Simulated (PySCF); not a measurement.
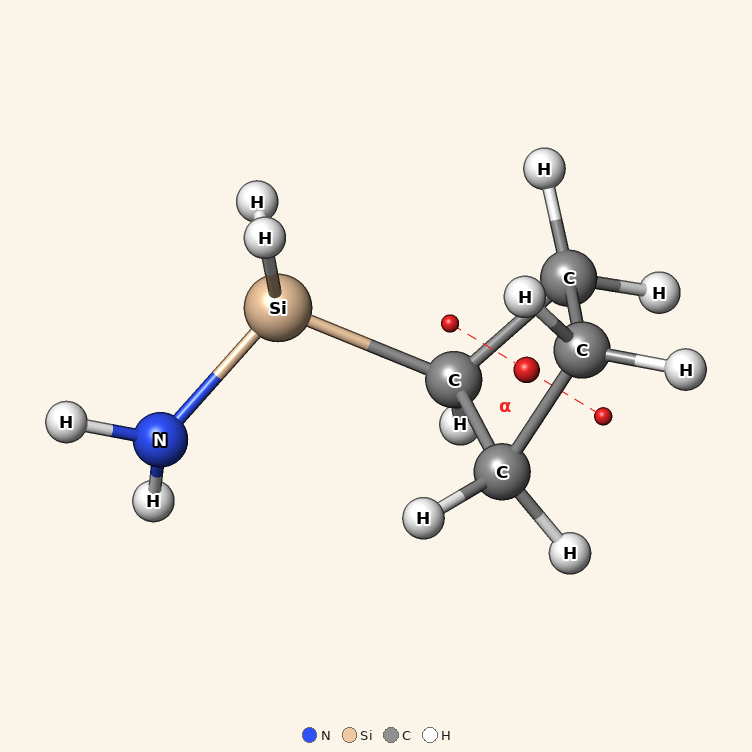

The small points mark where nucleus-independent chemical shifts (NICS) were computed: at the centre of each lettered ring and 1 Å above and below it. Computed geometry: PBE0-D3(BJ)/def2-SVP optimisation. No frequency run is at hand to confirm it as a minimum. Level of theory: GIAO ωB97X-D/pcSseg-1 NMR shielding, non-relativistic, gas phase (PySCF 2.14.0).

Give NICS(0), NICS(1) and the out-of-plane component NICS(1)zz for each ring (means of the two sides).

```
ring  members  NICS(0)  NICS(1)  NICS(1)zz
   α       C4     −0.6     −0.5        3.3
```

Values in ppm.

Run time: the wB97X-D/pcSseg-1 NMR shielding run behind this (17 atoms in its input) took 22 s on one thread of Arm Neoverse V1, with a peak memory of 0.84 GiB. The host was shared with other jobs, which can slow a run.
